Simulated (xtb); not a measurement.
# C2H6ClSi2 (SMILES [SiH2]/C=C/[SiH2]Cl) at GFN1-xTB

What is the vertical doublet–quartet gap of C2H6ClSi2 at GFN1-xTB? 

Program for the calculation: xtb 6.7.1.

12 further runs of the same task are left out: 12 set aside as unsound or not needed.

### Step 1. Starting point

C2H6ClSi2: 11 atoms, total charge 0, spin state doublet. SMILES: `[SiH2]/C=C/[SiH2]Cl`. Geometry: relaxed at PBE0-D4/def2-TZVP. This is one conformer, not always the lowest.

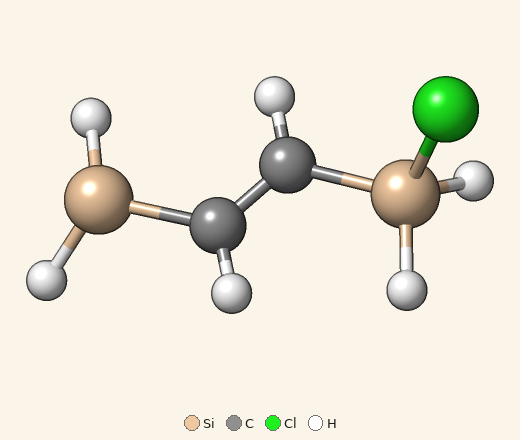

The structure, seen from a chosen angle (silicon light orange, carbon grey, chlorine green, hydrogen white).

### Step 2. Energy and gradient at GFN1-xTB

Contents of .CHRG:

```
0
```

Contents of .UHF:

```
1
```

Contents of struc.xyz:

```xyz
11

Si    -0.55180     1.52770     1.96060
C     -0.58780     0.44860     0.47640
C      0.48980    -0.17660    -0.03760
Si     0.37430    -1.30100    -1.50070
Cl     0.97540    -3.20480    -0.98700
H      0.81190     2.02550     2.27510
H     -1.57830     2.60040     1.95080
H     -1.56210     0.25390     0.02550
H      1.46630    -0.00380     0.41560
H      1.26370    -0.86480    -2.60430
H     -1.03610    -1.36200    -1.95390
```

Started as:

```
$ xtb struc.xyz --grad --gfn 1 --json > xtb.out
```

The program printed, shortened:

```text
* xtb version 6.7.1
[...]
          :  # basis functions                  50          :
[...]
          :  # electrons                        29          :
[...]
          :  Hamiltonian                  GFN1-xTB          :
[...]
          :  net charge                          0          :
          :  unpaired electrons                  1          :
[...]
   *** convergence criteria satisfied after 11 iterations ***
[...]
         ::                     SUMMARY                     ::
         :::::::::::::::::::::::::::::::::::::::::::::::::::::
         :: total energy             -15.381436109043 Eh    ::
         :: gradient norm              0.067933129099 Eh/a0 ::
         :: HOMO-LUMO gap              1.294358397437 eV    ::
         ::.................................................::
         :: SCC energy               -15.525497845148 Eh    ::
         :: -> electrostatic           0.004874491752 Eh    ::
         :: repulsion energy           0.148869891445 Eh    ::
         :: dispersion energy         -0.004808155340 Eh    ::
         :: halogen bond corr.         0.000000000000 Eh    ::
         :: add. restraining           0.000000000000 Eh    ::
         :: total charge               0.000000000000 e     ::
         :::::::::::::::::::::::::::::::::::::::::::::::::::::
[...]
        15        1.0000           -0.3293546              -8.9622 (HOMO)
        16                         -0.2817878              -7.6678 (LUMO)
[...]
     #   Z sym  total        # sym  WBO       # sym  WBO       # sym  WBO
 ---------------------------------------------------------------------------
     1  14 Si   3.516 --     2 C    1.289     6 H    0.922     7 H    0.920
                             3 C    0.258
     2   6 C    3.973 --     3 C    1.587     1 Si   1.289     8 H    0.925
     3   6 C    3.932 --     2 C    1.587     4 Si   1.073     9 H    0.938
                             1 Si   0.258
     4  14 Si   4.511 --     5 Cl   1.388     3 C    1.073    11 H    0.929
                            10 H    0.927
     5  17 Cl   1.450 --     4 Si   1.388
     6   1 H    1.002 --     1 Si   0.922
     7   1 H    0.998 --     1 Si   0.920
     8   1 H    1.006 --     2 C    0.925
     9   1 H    1.003 --     3 C    0.938
    10   1 H    0.989 --     4 Si   0.927
[...]
          | TOTAL ENERGY              -15.381436109043 Eh   |
          | GRADIENT NORM               0.067933129099 Eh/α |
          | HOMO-LUMO GAP               1.294358397437 eV   |
           -------------------------------------------------
[...]
```

Standard error:

```text
normal termination of xtb
```

Run time: 0.084 s. Hardware: 1 thread of Intel Xeon Platinum 8175M at 2.50GHz (Skylake/Cascade Lake), shared host.

### Step 3. The quartet, same level

Contents of xcontrol:

```
$chrg 0
$spin 3
$end
```

Contents of mol.xyz:

```xyz
11
C2H6ClSi2
Si    -0.551800     1.527700     1.960600
C     -0.587800     0.448600     0.476400
C      0.489800    -0.176600    -0.037600
Si     0.374300    -1.301000    -1.500700
Cl     0.975400    -3.204800    -0.987000
H      0.811900     2.025500     2.275100
H     -1.578300     2.600400     1.950800
H     -1.562100     0.253900     0.025500
H      1.466300    -0.003800     0.415600
H      1.263700    -0.864800    -2.604300
H     -1.036100    -1.362000    -1.953900
```

Started as:

```
$ xtb mol.xyz --gfn 1 --grad -I xcontrol --parallel 1 > run.log 2> xtb.err
```

The program printed, shortened:

```text
* xtb version 6.7.1
[...]
          :  # basis functions                  50          :
[...]
          :  # electrons                        29          :
[...]
          :  Hamiltonian                  GFN1-xTB          :
[...]
          :  net charge                          0          :
          :  unpaired electrons                  3          :
[...]
   *** convergence criteria satisfied after 10 iterations ***
[...]
         ::                     SUMMARY                     ::
         :::::::::::::::::::::::::::::::::::::::::::::::::::::
         :: total energy             -15.237796837285 Eh    ::
         :: gradient norm              0.092773739031 Eh/a0 ::
         :: HOMO-LUMO gap              2.375859384426 eV    ::
         ::.................................................::
         :: SCC energy               -15.381858573391 Eh    ::
         :: -> electrostatic           0.003409085911 Eh    ::
         :: repulsion energy           0.148869891445 Eh    ::
         :: dispersion energy         -0.004808155340 Eh    ::
         :: halogen bond corr.         0.000000000000 Eh    ::
         :: add. restraining           0.000000000000 Eh    ::
         :: total charge               0.000000000000 e     ::
         :::::::::::::::::::::::::::::::::::::::::::::::::::::
[...]
        16        1.0000           -0.2683186              -7.3013 (HOMO)
        17                         -0.1810073              -4.9255 (LUMO)
[...]
          | TOTAL ENERGY              -15.237796837285 Eh   |
          | GRADIENT NORM               0.092773739031 Eh/α |
          | HOMO-LUMO GAP               2.375859384426 eV   |
           -------------------------------------------------
[...]
```

Standard error:

```text
normal termination of xtb
```

It took 0.081 s on 1 thread of Intel Xeon Platinum 8175M at 2.50GHz (Skylake/Cascade Lake), shared host.

### Step 4. Results

At GFN1-xTB:

```
                                        quantity          value
                           doublet: total energy   -15.38144 Eh
                          doublet: dipole moment         2.74 D
            doublet: HOMO energy (partly filled)       -8.96 eV
                            doublet: LUMO energy       -7.67 eV
                      doublet: dispersion energy  -12.62 kJ/mol
               doublet: largest force on an atom     2.310 eV/Å
                           quartet: total energy   -15.23780 Eh
                          quartet: dipole moment         1.70 D
            quartet: HOMO energy (partly filled)       -7.30 eV
                            quartet: LUMO energy       -4.93 eV
                      quartet: dispersion energy  -12.62 kJ/mol
               quartet: largest force on an atom     2.997 eV/Å
vertical energy of the quartet above the doublet       3.909 eV
```

What this shows: The method runs without spin polarisation, so open shells lack the exchange term that lowers high spin: such gaps come out too high and can have the wrong sign. The largest force (doublet) is 2.31 eV/Å: the shape isn't a stationary point for this species at this level. At this shape the quartet lies 3.91 eV (90 kcal/mol) above the doublet. Mulliken charges (doublet) run from -0.11 on Cl5 to +0.27 on Si4.
